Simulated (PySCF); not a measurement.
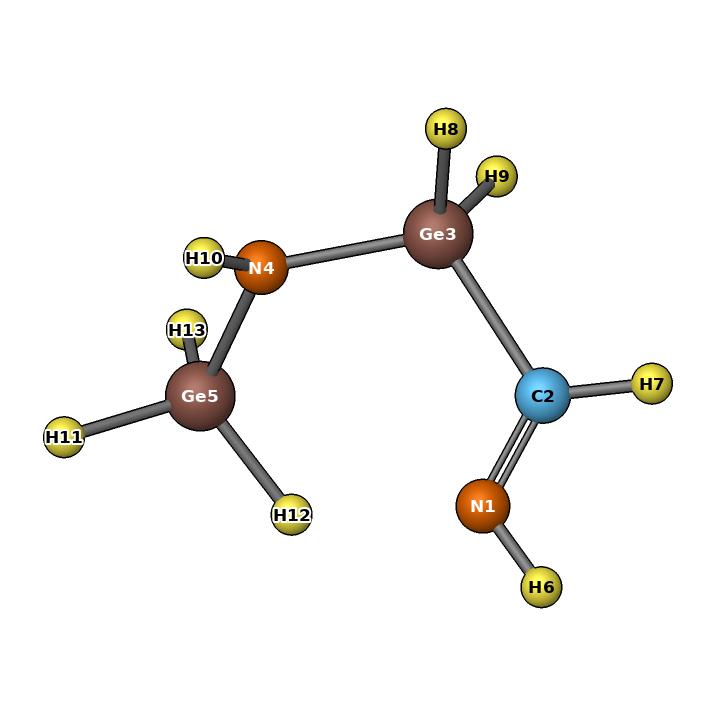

The questions are on isotropic NMR shieldings of the H atoms. Geometry: an image of a reaction path computed with GFN2-xTB, not a minimum. Properties computed with GIAO PBE0/pcSseg-1 NMR shielding, non-relativistic, gas phase (PySCF 2.14.0).

List the isotropic NMR shieldings of the H atoms.

```tsv
atom	σ (ppm)
H6	18.75
H7	22.44
H8	26.95
H9	27.03
H10	32.44
H11	27.30
H12	26.92
H13	27.30
```

Timing: the PBE0/pcSseg-1 NMR shielding run behind this (13 atoms in its input) took 20 s of wall time on one thread of Intel Xeon Platinum 8488C, with a peak memory of 0.91 GiB. The host was shared, so the time is rough.
